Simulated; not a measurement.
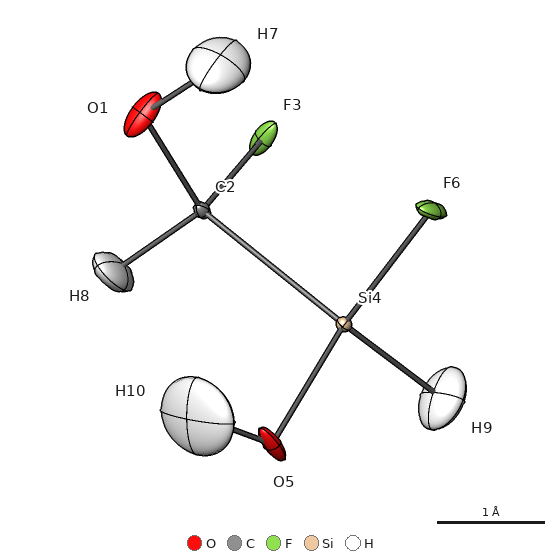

Displacement ellipsoids at the 50 % level, from the internal vibrations of the free molecule (harmonic, no overall translation or rotation; no half-axis is drawn under 0.075 Å). Vibrations computed with RKS PBE0-D4/def2-TZVP. Temperature: 200 K.

Give the displacement parameters, one line for each set of equivalent atoms.

| atom | U_eq (Å²) | rms amplitudes (Å) |
| --- | --- | --- |
| O1 | 0.0113 | 0.034, 0.084, 0.160 |
| C2 | 0.0027 | 0.039, 0.044, 0.068 |
| F3 | 0.0082 | 0.032, 0.068, 0.138 |
| Si4 | 0.0013 | 0.028, 0.037, 0.042 |
| O5 | 0.0086 | 0.037, 0.069, 0.140 |
| F6 | 0.0079 | 0.036, 0.082, 0.125 |
| H7 | 0.0315 | 0.104, 0.186, 0.221 |
| H8 | 0.0218 | 0.081, 0.140, 0.198 |
| H9 | 0.0267 | 0.089, 0.171, 0.207 |
| H10 | 0.0520 | 0.097, 0.241, 0.298 |

Timing: the PBE0-D4/def2-TZVP vibrational analysis behind this (10 atoms in its input) took 1.9 min of wall time on 4 threads (processor not recorded). The program was a development build.
